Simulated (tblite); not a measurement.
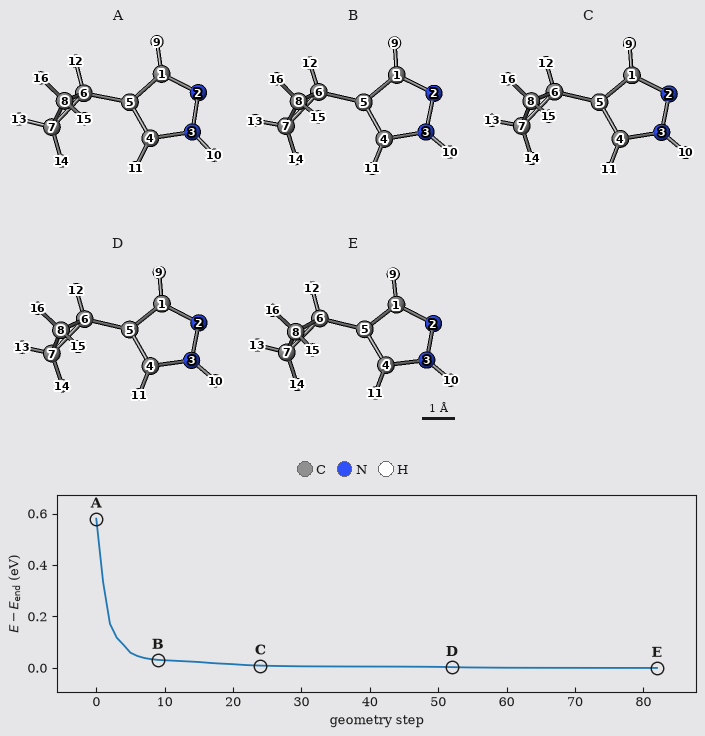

Frames of a relaxation of C₆H₈N₂, marked on the history of the run. The picture is a ball-and-stick view, seen from a free direction.

These are results of GFN2-xTB geometry optimisation, gas phase in tblite, not measurements. 

Q: What happens along the run?

A: The energy falls by 0.580 eV in 82 geometry steps. H11 moves most after the best rigid fit: 0.33 Å. Largest moves by element: H 0.33 Å, C 0.24 Å, N 0.21 Å. Among the contacts that change: C7–C8 1.540 → 1.494 Å, C7–H14 1.117 → 1.079 Å, C4–H11 1.102 → 1.071 Å, C7–H13 1.110 → 1.079 Å. Bond angles that change, for instance: N2–N3–H10 129.5° → 119.9°, C5–C6–C8 111.0° → 120.2°, C8–C7–H13 109.7° → 118.5°. The run took 1.9 s on 1 thread of Intel(R) Xeon(R) Processor @ 2.50GHz, with other jobs on the host. From step 0 to 9: H14 moves most (0.11 Å), energy −0.549 eV. From step 9 to 24: H15 moves most (0.16 Å), energy −0.022 eV. From step 24 to 52: H11 moves most (0.15 Å), energy −0.006 eV. From step 52 to 82: H atoms move most (0.14 Å), energy −0.003 eV.
